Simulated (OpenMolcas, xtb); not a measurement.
**SiH2O2 (SMILES O[Si]O): methods side by side**

The species is SiH2O2 (5 atoms), meant as a singlet with charge 0. As SMILES, `O[Si]O`. The coordinates come from a PBE0-D4/def2-TZVP relaxation. This is one conformer, not always the lowest.

```xyz
5

O    -1.4432   -0.1056   -0.2750
Si   -0.2120   -0.7913    0.5677
O     1.0360    0.1875    0.0686
H    -1.2319    0.6489   -0.8361
H     1.9011   -0.0131    0.4334
```

Quantity: the HOMO–LUMO gap, in eV. The values are calculated.

```tsv
level	kind	program	value (eV)	CPU time
GFN0-xTB	semi-empirical	xtb	2.21	–
HF/aug-cc-pVDZ	Hartree–Fock	OpenMolcas	10.75	12 s
SVWN5/aug-cc-pVDZ	LDA	OpenMolcas	3.95	30 s
BLYP/aug-cc-pVDZ	GGA	OpenMolcas	4.02	42 s
revPBE/aug-cc-pVDZ	GGA	OpenMolcas	4.00	43 s
M06-L/aug-cc-pVDZ	meta-GGA	OpenMolcas	4.40	48 s
BHLYP/aug-cc-pVDZ	global hybrid	OpenMolcas	7.80	40 s
B2PLYP/aug-cc-pVDZ	double hybrid	OpenMolcas	7.97	30 s
```

The values span 2.21 to 10.75 eV. Orbital gaps aren't excitation energies, and those of double hybrids come from the SCF part alone; they tend to grow with the share of exact exchange. Times are those of the runs behind each value, whatever else they computed, on shared processors of several kinds: orders of magnitude only.

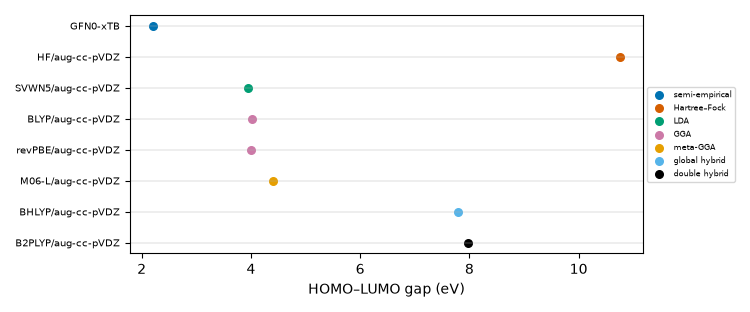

The values of the table, level by level.

Hardware for the timed runs behind this: one thread of AMD EPYC 7R43 (Zen 3). The hosts were shared with other jobs.
